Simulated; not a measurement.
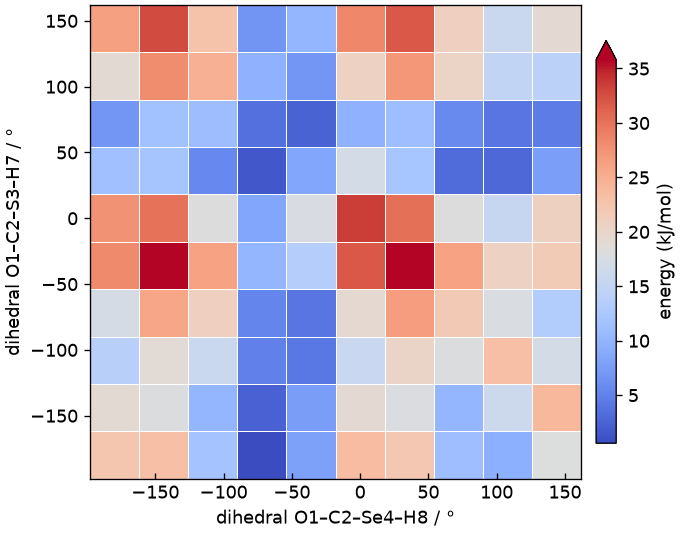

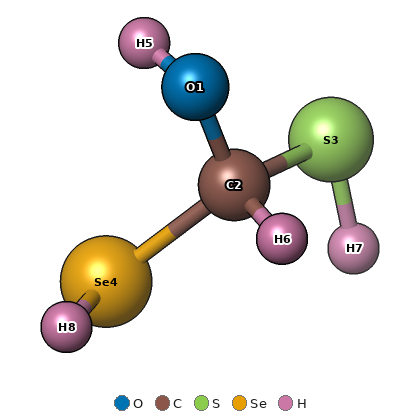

Energy landscape of CH4OSSe, SMILES OC(S)[SeH]. The first coordinate is: dihedral O1–C2–Se4–H8; the second: dihedral O1–C2–S3–H7. Nothing is relaxed (all other coordinates rigid). The grid has 10 × 10 points. Points are written as (first, second). Energies: kJ/mol, counted from the relaxed molecule at the same level. Theory: RKS PBE-D4/def2-TZVP.

The picture shows one coloured cell a grid point, one colour for all values above the top of the scale. The second picture is the structure at the lowest point.

Summarise what can be read from the map.

Answer. The lowest grid point is at (−72°, −180°), 0.6 kJ/mol from the relaxed molecule at the same level. Some other grid points that lie below all their computed neighbours, which need not make them true minima: (−72°, 36°) (0.9 kJ/mol higher); (108°, 36°) (2.3 kJ/mol higher); (−36°, −72°) (3.4 kJ/mol higher). The highest grid point, (−144°, −36°), lies 35.2 kJ/mol above the lowest.

The whole map (100 points run) took 9 min on 1 thread of Intel(R) Xeon(R) Platinum 8488C (Sapphire Rapids) (shared host).
